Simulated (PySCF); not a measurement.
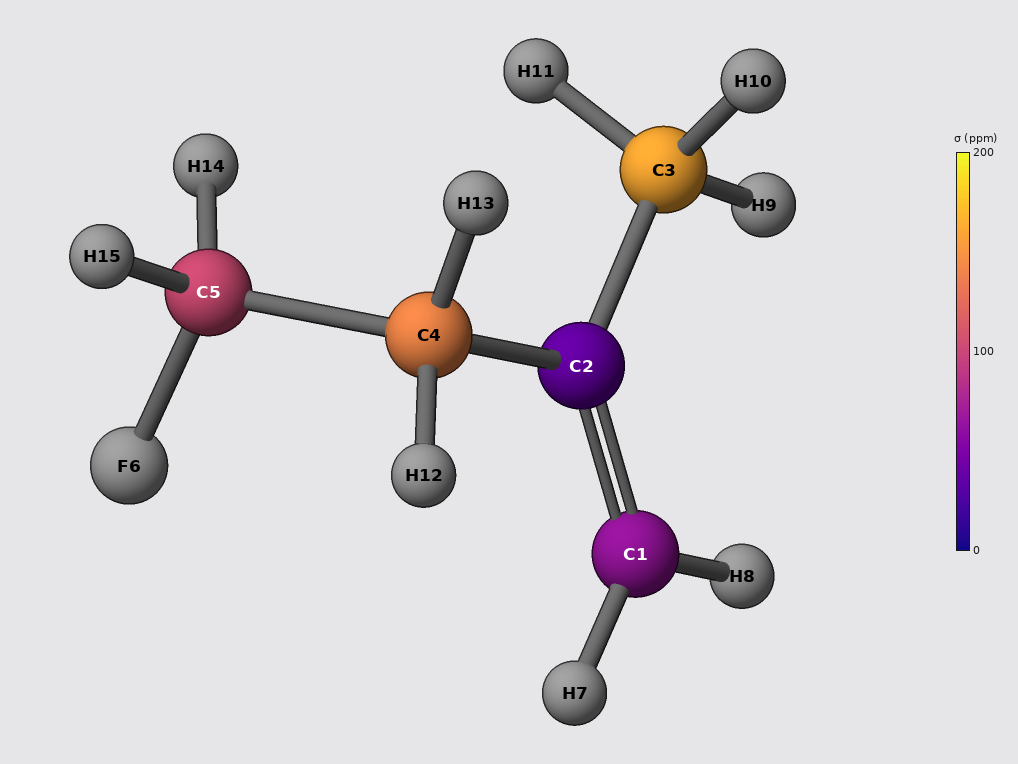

Atoms are coloured by their isotropic NMR shieldings (C only, the others grey). Geometry: an end point of a reaction path computed with GFN2-xTB. Properties computed with GIAO PBE0/pcSseg-1 NMR shielding, non-relativistic, gas phase (PySCF 2.14.0).

> Which C atom is the most shielded (lowest chemical shift)?

C3 (162.5 ppm).

> Which C atom is the least shielded (highest chemical shift)?

C2 (38.4 ppm).

> How wide is the range of C shifts?

124.1 ppm.

Give the isotropic NMR shieldings of the C atoms atom by atom.

| atom | σ (ppm) |
| --- | --- |
| C1 | 64.9 |
| C2 | 38.4 |
| C3 | 162.5 |
| C4 | 142.8 |
| C5 | 103.8 |

Timing: the PBE0/pcSseg-1 NMR shielding run behind this (15 atoms in its input) needed 13 s of wall time on one thread of Intel Xeon Platinum 8375C, with a peak memory of 0.74 GiB. The host was shared with other jobs, which can slow a run.
